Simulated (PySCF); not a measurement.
# BSi2NH8: geometry relaxation

The run: geometry relaxation of BSi2NH8, SMILES NB([SiH3])[SiH3]. Method and program: PBE0-D3(BJ)/def2-SVPD geometry optimisation, gas phase (PySCF 2.14.0).

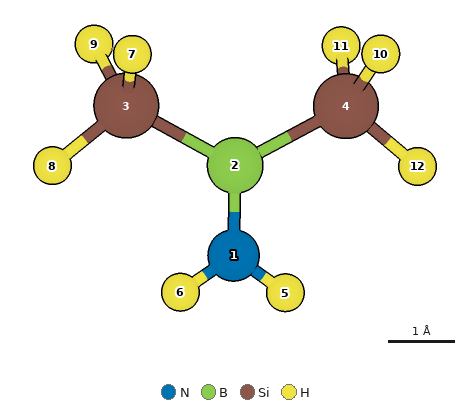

Fig. 1: The input geometry (ball-and-stick view, seen at a tilt; atoms are numbered from 1 in the order of the input). Bond lengths as drawn: B–N 1.38 Å, B–Si 1.97 Å, H–N 1.01 Å and H–Si 1.47 to 1.48 Å.

Input:
```
{"job": {"xc": "PBE0", "basis": "def2-SVPD", "d3": "d3bj", "grid": 2, "kind": "geom"}, "charge": 0, "multiplicity": 1}
N     -1.301632    -1.038302    -0.285084
B     -0.233959    -0.187851    -0.051241
Si    -0.632587     1.721504     0.237687
Si     1.576152    -0.970269    -0.030987
H     -1.214361    -2.031400    -0.444967
H     -2.266570    -0.742719    -0.316202
H     -0.222512     2.229586     1.557599
H     -2.073818     2.043205     0.149468
H      0.006082     2.624635    -0.734536
H      2.289082    -0.806112     1.247234
H      2.480841    -0.413833    -1.051127
H      1.593284    -2.428444    -0.277842
```

The first line tells a small driver script what to run in PySCF; the rest is the geometry in Å.

Command:
```bash
OMP_NUM_THREADS=1 python <driver script> task.json out
```

The program's output:
```
step   0  E = -662.83621579  max force = 0.012370
step   1  E = -662.84037103  max force = 0.001331
step   2  E = -662.84044357  max force = 0.000861
step   3  E = -662.84045980  max force = 0.000384
step   4  E = -662.84046524  max force = 0.000559
step   5  E = -662.84046923  max force = 0.000324
optimisation converged
```

Trajectory as extended XYZ (Å, eV, eV/Å), 6 frames, from step=0 to step=5:
```
12
Properties=species:S:1:pos:R:3:forces:R:3 step=0 energy=-18036.69214
N    -1.3016   -1.0383   -0.2851   -0.2953  -0.2314  -0.0634
B    -0.2340   -0.1878   -0.0512   -0.3229  -0.2646  -0.0681
Si   -0.6326    1.7215    0.2377   -0.1862   0.6361   0.0845
Si    1.5761   -0.9703   -0.0310    0.5808  -0.3083  -0.0038
H    -1.2144   -2.0314   -0.4450    0.1354  -0.1524  -0.0140
H    -2.2666   -0.7427   -0.3162   -0.1242   0.1577   0.0138
H    -0.2225    2.2296    1.5576    0.2407   0.0250   0.4807
H    -2.0738    2.0432    0.1495   -0.4847  -0.0892  -0.0618
H     0.0061    2.6246   -0.7345    0.3254   0.1742  -0.3867
H     2.2891   -0.8061    1.2472    0.1235   0.1817   0.4854
H     2.4808   -0.4138   -1.0511    0.1985   0.3258  -0.3729
H     1.5933   -2.4284   -0.2778   -0.1910  -0.4546  -0.0938
12
Properties=species:S:1:pos:R:3:forces:R:3 step=1 energy=-18036.80521
N    -1.3230   -1.0562   -0.3075   -0.0288  -0.0264  -0.0074
B    -0.2517   -0.2016   -0.0693    0.0412   0.0354   0.0073
Si   -0.6388    1.7647    0.2317    0.0312  -0.0684  -0.0071
Si    1.6173   -0.9847   -0.0427   -0.0609   0.0433   0.0040
H    -1.2181   -2.0505   -0.4671   -0.0111  -0.0049  -0.0020
H    -2.2865   -0.7469   -0.3387   -0.0079  -0.0094  -0.0020
H    -0.1704    2.2061    1.5864   -0.0266   0.0144  -0.0379
H    -2.1151    2.0346    0.1336    0.0441   0.0420   0.0118
H     0.0631    2.6165   -0.7834   -0.0346   0.0027   0.0337
H     2.2818   -0.7552    1.2820    0.0041  -0.0252  -0.0406
H     2.4826   -0.3525   -1.0918   -0.0013  -0.0374   0.0299
H     1.5748   -2.4663   -0.2976    0.0505   0.0339   0.0102
12
Properties=species:S:1:pos:R:3:forces:R:3 step=2 energy=-18036.80718
N    -1.3274   -1.0633   -0.3094   -0.0126   0.0209   0.0021
B    -0.2580   -0.2043   -0.0707    0.0048  -0.0254  -0.0053
Si   -0.6364    1.7628    0.2316    0.0030  -0.0443  -0.0064
Si    1.6125   -0.9817   -0.0425   -0.0308   0.0267   0.0028
H    -1.2218   -2.0576   -0.4690    0.0066   0.0034   0.0010
H    -2.2920   -0.7571   -0.3412   -0.0023  -0.0016  -0.0005
H    -0.1668    2.2065    1.5827   -0.0019   0.0046   0.0019
H    -2.1071    2.0527    0.1382    0.0024   0.0221   0.0044
H     0.0648    2.6160   -0.7797   -0.0026   0.0053  -0.0010
H     2.2793   -0.7526    1.2787    0.0070  -0.0049   0.0017
H     2.4801   -0.3516   -1.0879    0.0077  -0.0046  -0.0020
H     1.5889   -2.4619   -0.2953    0.0187  -0.0023   0.0014
12
Properties=species:S:1:pos:R:3:forces:R:3 step=3 energy=-18036.80762
N    -1.3330   -1.0655   -0.3108    0.0150   0.0070   0.0019
B    -0.2625   -0.2079   -0.0722   -0.0198  -0.0194  -0.0056
Si   -0.6357    1.7588    0.2311    0.0026   0.0021   0.0009
Si    1.6099   -0.9793   -0.0422    0.0021   0.0089   0.0022
H    -1.2241   -2.0595   -0.4700   -0.0119  -0.0020  -0.0015
H    -2.2982   -0.7609   -0.3428    0.0076  -0.0016   0.0003
H    -0.1621    2.2017    1.5808    0.0049  -0.0013   0.0083
H    -2.1030    2.0656    0.1419   -0.0049   0.0014   0.0002
H     0.0675    2.6112   -0.7793    0.0056   0.0015  -0.0074
H     2.2771   -0.7481    1.2784   -0.0013   0.0040   0.0073
H     2.4786   -0.3482   -1.0860    0.0000   0.0058  -0.0055
H     1.6018   -2.4598   -0.2933   -0.0001  -0.0065  -0.0009
12
Properties=species:S:1:pos:R:3:forces:R:3 step=4 energy=-18036.80777
N    -1.3361   -1.0695   -0.3122   -0.0085   0.0124   0.0006
B    -0.2664   -0.2113   -0.0735   -0.0086  -0.0287  -0.0057
Si   -0.6337    1.7561    0.2309   -0.0021   0.0191   0.0033
Si    1.6081   -0.9763   -0.0417    0.0189  -0.0025   0.0016
H    -1.2315   -2.0638   -0.4720    0.0101   0.0016   0.0010
H    -2.3007   -0.7633   -0.3440   -0.0025   0.0031   0.0002
H    -0.1555    2.1964    1.5803    0.0042  -0.0053   0.0021
H    -2.0991    2.0732    0.1447   -0.0024  -0.0049  -0.0007
H     0.0725    2.6061   -0.7801    0.0040  -0.0044  -0.0033
H     2.2731   -0.7409    1.2796   -0.0045   0.0049   0.0031
H     2.4753   -0.3414   -1.0849   -0.0039   0.0055  -0.0020
H     1.6103   -2.4573   -0.2917   -0.0047  -0.0008  -0.0004
12
Properties=species:S:1:pos:R:3:forces:R:3 step=5 energy=-18036.80788
N    -1.3399   -1.0720   -0.3136   -0.0052   0.0045  -0.0006
B    -0.2702   -0.2144   -0.0746   -0.0021  -0.0128  -0.0020
Si   -0.6314    1.7541    0.2309   -0.0026   0.0167   0.0029
Si    1.6065   -0.9739   -0.0412    0.0166  -0.0048   0.0011
H    -1.2339   -2.0662   -0.4734    0.0022   0.0012   0.0002
H    -2.3045   -0.7662   -0.3455   -0.0010   0.0011   0.0000
H    -0.1481    2.1904    1.5801    0.0016  -0.0040  -0.0021
H    -2.0955    2.0784    0.1473    0.0004  -0.0046  -0.0004
H     0.0780    2.6006   -0.7812    0.0008  -0.0045   0.0006
H     2.2680   -0.7334    1.2812   -0.0037   0.0027  -0.0005
H     2.4711   -0.3344   -1.0840   -0.0037   0.0024   0.0007
H     1.6161   -2.4551   -0.2902   -0.0034   0.0019   0.0001
```

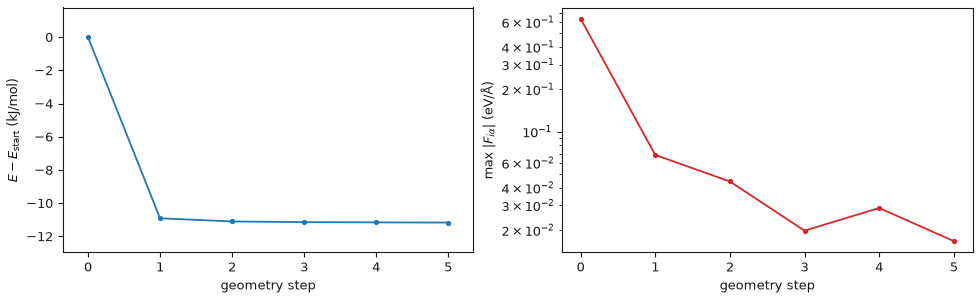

Fig. 2: Progress of the relaxation, step by step (steps are counted from 0).

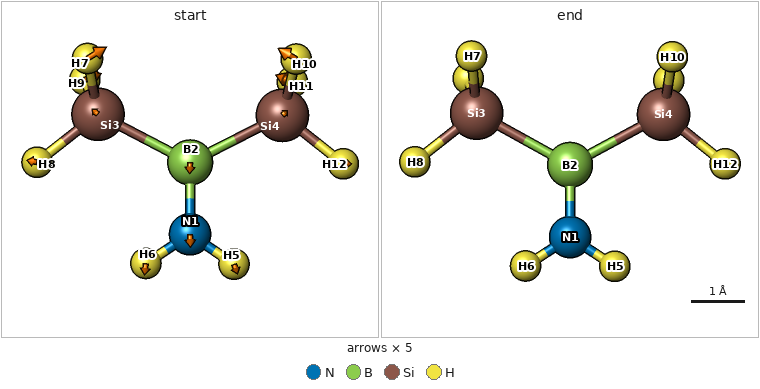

Fig. 3: Before (left) and after (right) the relaxation, at one scale (ball-and-stick view, seen at a tilt). The orange arrows give the displacements, magnified 5 times. Over 5 geometry steps the energy falls by 11.2 kJ/mol. The largest force component goes from 0.64 to 0.017 eV/Å. The atom that moves furthest after the best rigid fit is H7 (0.091 Å). Largest moves by element: H 0.091 Å, N 0.054 Å, B 0.047 Å, Si 0.033 Å. Among the contacts that change: B2–Si3 1.972 → 2.025 Å, Si3–H7 1.473 → 1.498 Å, Si3–H8 1.479 → 1.502 Å, N1–B2 1.385 → 1.392 Å. Among the angles that change: H10–Si4–H12 104.4° → 107.6°, B2–Si4–H10 114.1° → 111.3°, Si3–B2–Si4 124.6° → 121.8°. (Atoms are counted from 1 in the order of the input.)

Summary:

| quantity | value |
| --- | --- |
| outcome | converged |
| total energy | −662.840469 hartree |
| dipole moment | 2.59 D |
| point group | C2v |
| hardware | 1 CPU thread, shared host |
| wall time | 81 s |
| peak memory | 0.64 GiB |

Hardware: one thread of Arm Neoverse N1. The machine was shared with other jobs.
